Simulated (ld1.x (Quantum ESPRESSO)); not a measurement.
# Pseudopotential generation for Li: PAW, PBEsol

Task: generate the file, and judge it by its errors in other configurations, its logarithmic derivatives, its ghosts and its cutoff.

Method: ld1.x (Quantum ESPRESSO) 7.5, PBEsol, scalar-relativistic.

## (1) The design

Typed settings, in words:

```
element                 : lithium (Li, Z = 3)
type                    : PAW
frozen core             : none
valence charge          : 3
reference configuration : 1s2 2s1 2p0
partial waves           : 1s (bound): rcut 1.05, rcutus 1.15 bohr; 2s (bound): rcut 1.05, rcutus 1.15 bohr; 2p (bound, empty): rcut 3.45, rcutus 4.65 bohr; 2p channel at 2.7 Ry: rcut 3.45, rcutus 4.65 bohr; 3d channel at 0.45 Ry: rcut 3.05, rcutus 4.20 bohr
local potential         : all-electron potential smoothed inside 1.65 bohr (lloc = -1)
core correction         : not asked for
augmentation charge     : BESSEL, radius 0.95 bohr
```

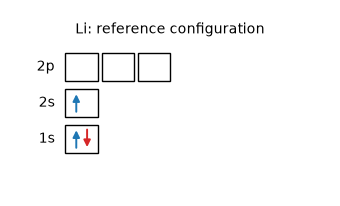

The outer shells as boxes. The arrows follow Hund's rule for the drawing; the calculation itself is spin-unpolarised.

## (2) Generation

The input, Li.in:

```
 &input
   title='Li', zed=3., rel=1, dft='PBESOL', iswitch=3,
   config='[He] 2s1 2p0 3d-2',
   nld=3, rlderiv=5.05, eminld=-6.0, emaxld=5.0, deld=0.02
 /
 &inputp
   pseudotype=3, lpaw=.true., tm=.true., lloc=-1, rcloc=1.65,
   nlcc=.false.,
   which_augfun='BESSEL', rmatch_augfun=0.95,
   file_pseudopw='Li.UPF', file_wfcaegen='ae.wfc', file_wfcncgen='nc.wfc', file_beta='beta', file_chi='chi', file_wfcusgen='us.wfc'
 /
5
1S  1  0   2.00   0.00  1.05  1.15  0.0
2S  2  0   1.00   0.00  1.05  1.15  0.0
2P  2  1   0.00   0.00  3.45  4.65  0.0
2P  2  1   0.00   2.70  3.45  4.65  0.0
3D  3  2  -2.00   0.45  3.05  4.20  0.0
 &test
   configts(1)='1s2 2s1 2p0'
 /
```

Launch:

```console
$ ld1.x < Li.in > Li.out
```

The output, Li.out (without the banner and most projector matrices):

```text
     Program LD1 v.7.5

     !!!!!!!!!!!!!!!!!!! WARNING !!!!!!!!!!!!!!!!!!!!!!!
     Message from routine ld1_readin:
     US requires at least two energies per channel 3D
     !!!!!!!!!!!!!!!!!!!!!!!!!!!!!!!!!!!!!!!!!!!!!!!!!!!
     --------------------------- All-electron run ----------------------------

     Li
     scalar relativistic calculation

     atomic number is  3.00
     dft =PBESOL   lsd =0 sic =0 latt =0  beta=0.20 tr2=1.0E-14
     Exchange-correlation= PBESOL
                           (   1   4  10   8   0   0   0)
     mesh =1017 r(mesh) =  99.62247 a.u. xmin = -7.00 dx = 0.01250
     1 Ry =  13.60569312 eV, c = 137.03599908

     n l     nl                  e(Ry)          e(Ha)          e(eV)
     1 0     1S 1( 2.00)        -3.7758        -1.8879       -51.3727
     2 0     2S 1( 1.00)        -0.2074        -0.1037        -2.8219
     2 1     2P 1( 0.00)        -0.0776        -0.0388        -1.0556

     final scf error:  4.1E-15 reached in  25 iterations

     Etot =     -14.775692 Ry,      -7.387846 Ha,    -201.033535 eV

     Ekin =      14.658805 Ry,       7.329402 Ha,     199.443199 eV
     Encl =     -34.025572 Ry,     -17.012786 Ha,    -462.941493 eV
     Eh   =       8.019745 Ry,       4.009872 Ha,     109.114184 eV
     Exc  =      -3.428669 Ry,      -1.714335 Ha,     -46.649425 eV

     normalization and overlap integrals

     s(1S/1S) =  1.000000  <r> =   0.5839  <r2> =    0.4685  r(max) =   0.3638
     s(2S/2S) =  1.000000  <r> =   3.9452  <r2> =   18.5119  r(max) =   3.1626
     s(2P/2P) =  1.000000  <r> =   5.0742  <r2> =   31.8037  r(max) =   3.9114

     ------------------------ End of All-electron run ------------------------

     --------------------- Generating PAW atomic setup --------------------

      Generating local potential from pseudized AE potential:
      Matching radius rcloc =   1.6500

      Local pseudo, rcloc= 1.651 Estimated cut-off energy=     9.45 Ry

      Computing core charge for PAW:
      Integrated core pseudo-charge :   0.00
      Wfc-us  1S rcutus= 1.163  Estimated cut-off energy=    37.80 Ry
      Wfc-us  2S rcutus= 1.163  Estimated cut-off energy=    81.61 Ry
      Wfc-us  2P rcutus= 4.602  Estimated cut-off energy=     3.60 Ry
      Wfc-us  2P rcutus= 4.602  Estimated cut-off energy=     7.82 Ry
      Wfc-us  3D rcutus= 4.164  Estimated cut-off energy=     6.43 Ry

     Required augmentation: BESSEL   radius:    0.950000
     Suggested rho cutoff for augmentation: 109.42 Ry

     Estimated PAW energy =  -14.775694 Ryd

     The PAW screened D coefficients
    -4.01477    -0.67202     0.00000     0.00000     0.00000
    -0.67202    -0.33560     0.00000     0.00000     0.00000
     0.00000     0.00000    -0.00929     0.02130     0.00000
     0.00000     0.00000     0.02130     0.32878     0.00000
     0.00000     0.00000     0.00000     0.00000    -0.00107

     The PAW descreened D coefficients (US)
    -3.06530    -0.75922     0.00000     0.00000     0.00000
    -0.75922    -0.40991     0.00000     0.00000     0.00000
     0.00000     0.00000     0.19237     0.16106     0.00000
     0.00000     0.00000     0.16106     0.96980     0.00000
     0.00000     0.00000     0.00000     0.00000    -0.01859

     ------------------- End of pseudopotential generation -------------------

     [... the all-electron block is printed once more ...]


     Computing logarithmic derivative in   5.05388
     Computing logarithmic derivative in   5.05388
     Computing the partial wave expansion
     R is outside the sphere for l=    0 j= 0.00
     R is outside the sphere for l=    0 j= 0.00
     R is outside the sphere for l=    1 j= 0.00
     R is outside the sphere for l=    1 j= 0.00
     R is outside the sphere for l=    2 j= 0.00

     ---------------------- Testing the pseudopotential ----------------------

     Li
     scalar relativistic calculation

     atomic number is  3.00   valence charge is  3.00
     dft = SLA  PW   PSX  PSC   lsd =0 sic =0 latt =0  beta=0.20 tr2=1.0E-14
     mesh =1017 r(mesh) =  99.62247 xmin = -7.00 dx = 0.01250

     n l     nl             e AE (Ry)        e PS (Ry)    De AE-PS (Ry)
     1 0     1S   1( 2.00)       -3.77582       -3.77581       -0.00002
     2 0     2S   1( 1.00)       -0.20741       -0.20741       -0.00000
     2 1     2P   1( 0.00)       -0.07758       -0.07758        0.00000

     eps = 6.5E-16  iter =  4

     Etot =     -14.775692 Ry,      -7.387846 Ha,    -201.033535 eV
     Etotps =   -14.775691 Ry,      -7.387845 Ha,    -201.033516 eV

     Ekin =      14.658900 Ry,       7.329450 Ha,     199.444498 eV
     Encl =     -34.025687 Ry,     -17.012844 Ha,    -462.943057 eV
     Ehrt =       8.019778 Ry,       4.009889 Ha,     109.114636 eV
     Ecxc =      -3.428682 Ry,      -1.714341 Ha,     -46.649594 eV

     ---------------------- End of pseudopotential test ----------------------
```

Run time: 0.79 s. Hardware: 1 thread of Neoverse-V2, shared host. (Generation and the later configuration tests together.)

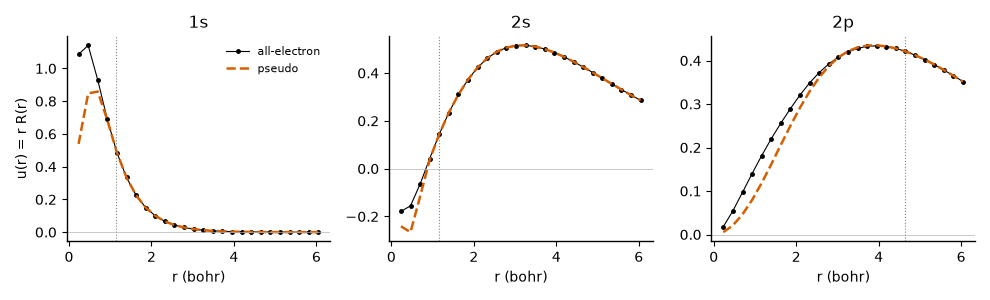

All-electron and pseudo partial waves (1s, 2s, 2p), with the matching radii dotted. The curves join 26 sampled radii.

## (3) Testing the new file in other configurations

The input, Li.test.in:

```
 &input
   title='Li', zed=3., rel=1, dft='PBESOL', iswitch=2,
   config='[He] 2s1 2p0 3d-2'
 /
 &test
   file_pseudo='Li.UPF', nconf=5,
   configts(1)='1s2 2s1 2p0',
   configts(2)='1s2 2s0 2p0',
   configts(3)='1s2 2s0.5 2p0',
   configts(4)='1s2 2s0 2p1',
   configts(5)='1s1 2s1 2p0'
 /
```

Launch:

```console
$ ld1.x < Li.test.in > Li.test.out
```

Li.test.out, the pseudopotential blocks, each with the warnings that came before it:

```text
     ---------------------- Testing the pseudopotential ----------------------

     Li
     scalar relativistic calculation

     atomic number is  3.00   valence charge is  3.00
     dft =SLA  PW   PSX  PSC   lsd =0 sic =0 latt =0  beta=0.20 tr2=1.0E-14
     mesh =1017 r(mesh) =  99.62247 xmin = -7.00 dx = 0.01250

     n l     nl             e AE (Ry)        e PS (Ry)    De AE-PS (Ry)
     1 0     1S   1( 2.00)       -3.77582       -3.77581       -0.00002
     2 0     2S   1( 1.00)       -0.20741       -0.20741       -0.00000
     2 1     2P   1( 0.00)       -0.07758       -0.07758        0.00000

     eps = 1.3E-15  iter =  4

     Etot =     -14.775692 Ry,      -7.387846 Ha,    -201.033535 eV
     Etotps =   -14.775691 Ry,      -7.387845 Ha,    -201.033515 eV

     Ekin =      14.658900 Ry,       7.329450 Ha,     199.444498 eV
     Encl =     -34.025687 Ry,     -17.012844 Ha,    -462.943057 eV
     Ehrt =       8.019778 Ry,       4.009889 Ha,     109.114637 eV
     Ecxc =      -3.428682 Ry,      -1.714341 Ha,     -46.649594 eV

     ---------------------- End of pseudopotential test ----------------------

     Warning: n=1, l=0 expected 0 nodes, found 1
     ---------------------- Testing the pseudopotential ----------------------

     Li
     scalar relativistic calculation

     atomic number is  3.00   valence charge is  3.00
     dft =SLA  PW   PSX  PSC   lsd =0 sic =0 latt =0  beta=0.20 tr2=1.0E-14
     mesh =1017 r(mesh) =  99.62247 xmin = -7.00 dx = 0.01250

     n l     nl             e AE (Ry)        e PS (Ry)    De AE-PS (Ry)
     1 0     1S   1( 2.00)       -4.39848       -4.39856        0.00009
     2 0     2S   1( 0.00)       -0.49155       -0.49156        0.00002
     2 1     2P   1( 0.00)       -0.34235       -0.34293        0.00057

     eps = 3.6E-15  iter =  5

     Etot =     -14.394465 Ry,      -7.197232 Ha,    -195.846671 eV
     Etotps =   -14.394462 Ry,      -7.197231 Ha,    -195.846635 eV
     dEtot_ae =       0.381227 Ry
     dEtot_ps =       0.381229 Ry,   Delta E=      -0.000001 Ry

     Ekin =      14.292218 Ry,       7.146109 Ha,     194.455531 eV
     Encl =     -32.028949 Ry,     -16.014475 Ha,    -435.776055 eV
     Ehrt =       6.530337 Ry,       3.265169 Ha,      88.849765 eV
     Ecxc =      -3.188068 Ry,      -1.594034 Ha,     -43.375876 eV

     ---------------------- End of pseudopotential test ----------------------

     ---------------------- Testing the pseudopotential ----------------------

     Li
     scalar relativistic calculation

     atomic number is  3.00   valence charge is  3.00
     dft =SLA  PW   PSX  PSC   lsd =0 sic =0 latt =0  beta=0.20 tr2=1.0E-14
     mesh =1017 r(mesh) =  99.62247 xmin = -7.00 dx = 0.01250

     n l     nl             e AE (Ry)        e PS (Ry)    De AE-PS (Ry)
     1 0     1S   1( 2.00)       -4.06040       -4.06041        0.00001
     2 0     2S   1( 0.50)       -0.38573       -0.38572       -0.00000
     2 1     2P   1( 0.00)       -0.24021       -0.24024        0.00003

     eps = 1.4E-15  iter =  6

     Etot =     -14.627730 Ry,      -7.313865 Ha,    -199.020408 eV
     Etotps =   -14.627729 Ry,      -7.313865 Ha,    -199.020393 eV
     dEtot_ae =       0.147962 Ry
     dEtot_ps =       0.147962 Ry,   Delta E=       0.000000 Ry

     Ekin =      14.520470 Ry,       7.260235 Ha,     197.561059 eV
     Encl =     -33.124648 Ry,     -16.562324 Ha,    -450.683794 eV
     Ehrt =       7.279526 Ry,       3.639763 Ha,      99.042992 eV
     Ecxc =      -3.303077 Ry,      -1.651538 Ha,     -44.940650 eV

     ---------------------- End of pseudopotential test ----------------------

     ---------------------- Testing the pseudopotential ----------------------

     Li
     scalar relativistic calculation

     atomic number is  3.00   valence charge is  3.00
     dft =SLA  PW   PSX  PSC   lsd =0 sic =0 latt =0  beta=0.20 tr2=1.0E-14
     mesh =1017 r(mesh) =  99.62247 xmin = -7.00 dx = 0.01250

     n l     nl             e AE (Ry)        e PS (Ry)    De AE-PS (Ry)
     1 0     1S   1( 2.00)       -3.88982       -3.89252        0.00270
     2 0     2S   1( 0.00)       -0.24174       -0.24164       -0.00010
     2 1     2P   1( 1.00)       -0.11304       -0.11289       -0.00014

     eps = 6.2E-15  iter = 14

     Etot =     -14.646250 Ry,      -7.323125 Ha,    -199.272389 eV
     Etotps =   -14.646355 Ry,      -7.323177 Ha,    -199.273806 eV
     dEtot_ae =       0.129442 Ry
     dEtot_ps =       0.129336 Ry,   Delta E=       0.000106 Ry

     Ekin =      14.479912 Ry,       7.239956 Ha,     197.009238 eV
     Encl =     -33.495605 Ry,     -16.747803 Ha,    -455.730929 eV
     Ehrt =       7.732711 Ry,       3.866355 Ha,     105.208893 eV
     Ecxc =      -3.363372 Ry,      -1.681686 Ha,     -45.761008 eV

     ---------------------- End of pseudopotential test ----------------------

     Warning: n=2, l=1 expected 0 nodes, found 1
     ---------------------- Testing the pseudopotential ----------------------

     Li
     scalar relativistic calculation

     atomic number is  3.00   valence charge is  3.00
     dft =SLA  PW   PSX  PSC   lsd =0 sic =0 latt =0  beta=0.20 tr2=1.0E-14
     mesh =1017 r(mesh) =  99.62247 xmin = -7.00 dx = 0.01250

     n l     nl             e AE (Ry)        e PS (Ry)    De AE-PS (Ry)
     1 0     1S   1( 1.00)       -6.26168       -6.25976       -0.00192
     2 0     2S   1( 1.00)       -0.90327       -0.90390        0.00063
     2 1     2P   1( 0.00)       -0.73414       -0.75912        0.02497  !

     eps = 1.9E-16  iter =  9

     Etot =      -9.794162 Ry,      -4.897081 Ha,    -133.256363 eV
     Etotps =    -9.793800 Ry,      -4.896900 Ha,    -133.251437 eV
     dEtot_ae =       4.981530 Ry
     dEtot_ps =       4.981891 Ry,   Delta E=      -0.000361 Ry

     Ekin =       9.591156 Ry,       4.795578 Ha,     130.494323 eV
     Encl =     -20.712074 Ry,     -10.356037 Ha,    -281.802128 eV
     Ehrt =       3.148406 Ry,       1.574203 Ha,      42.836239 eV
     Ecxc =      -1.821287 Ry,      -0.910643 Ha,     -24.779872 eV

     ---------------------- End of pseudopotential test ----------------------
```

The tests as a table, with energies relative to 1s2 2s1 2p0. A star marks tests that logged a warning.

| valence configuration | charge | ΔE all-electron (eV) | error AE − PS (meV) |
| --- | --- | --- | --- |
| 1s2 2s0 2p0 * | +1 | 5.187 | 0.0 |
| 1s2 2s0.5 2p0 | +0.5 | 2.013 | 0.0 |
| 1s2 2s0 2p1 | 0 | 1.761 | +1.4 |
| 1s1 2s1 2p0 * | +1 | 67.777 | -4.9 |

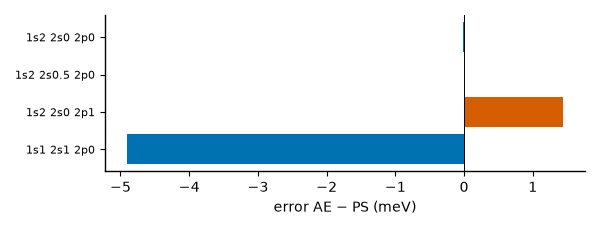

Error of the potential in each test configuration.

## (4) Scattering by logarithmic derivatives

Taken from the files of the generation run. The phase is arctan(r·u′/u) with u = r·R, unwrapped, with energies in Ry. A pole is an energy at which the radial function vanishes at the test radius. The pseudo phase is shifted by a multiple of π to meet the all-electron one at the reference energy. Levels narrower than the energy grid can be missing from the poles. Left out: d, where the overlap operator is not positive , so their phases aren't trusted. The last column is the largest difference on the grid between −1 and +1 Ry.

| channel | radius (bohr) | reference (Ry) | poles AE | poles PS | window around the reference with phases within 0.05 rad (Ry) | largest difference near zero (rad) |
| --- | --- | --- | --- | --- | --- | --- |
| s | 5.05 | -0.21 | -0.02, 1.50, 3.92 | -0.02, 1.50, 3.90 | below 2.5 | 0.001 |
| p | 5.05 | -0.08 | 0.16, 1.44, 3.53 | 0.16, 1.38, 3.46 | below 0.6 | 0.197 |

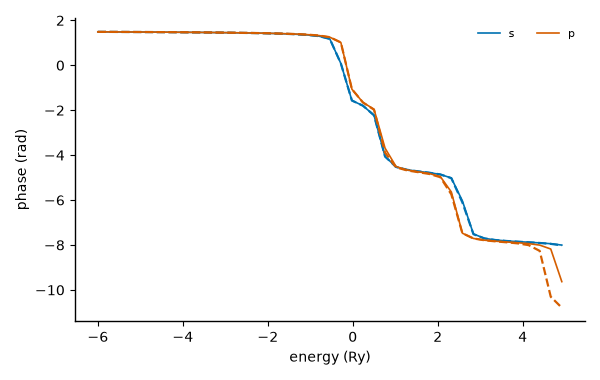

All-electron (solid) and pseudo (dashed) phases against energy.

## (5) Plane-wave convergence, by spherical Bessel functions

This step uses the generator's waves and projectors in a separate script. Basis: spherical Bessel functions vanishing at 20 bohr, q² up to the cutoff; potential fixed at the reference.

No cutoffs are read. The overlap operator is not positive in d (lowest eigenvalue -31754.813), so the test is not defined there. The ghost test is not conclusive.

## (6) Summary of results

| quantity | value |
| --- | --- |
| cutoffs | not determined |
| bound ghosts | not determined |
| largest test error (AE − PS) | -4.9 meV, for 1s1 2s1 2p0 (one of 2 tests with a warning) |
| largest phase difference near zero energy, channels read | 0.197 rad |
| lowest eigenvalue of the overlap (Bessel basis) | -31754.813 (d) |

The overlap operator is not positive definite in d, so a plane-wave run would break down once the basis is large enough. The worst unpolarised test, 1s1 2s1 2p0, is off by 4.9 meV on 67.8 eV; by total energies transferability rates as very good. No cutoffs are read. Ghosts could not be judged. Near zero energy the largest phase difference among the channels read is 0.20 rad, in the p channel. All of this concerns the isolated atom, not yet a solid.
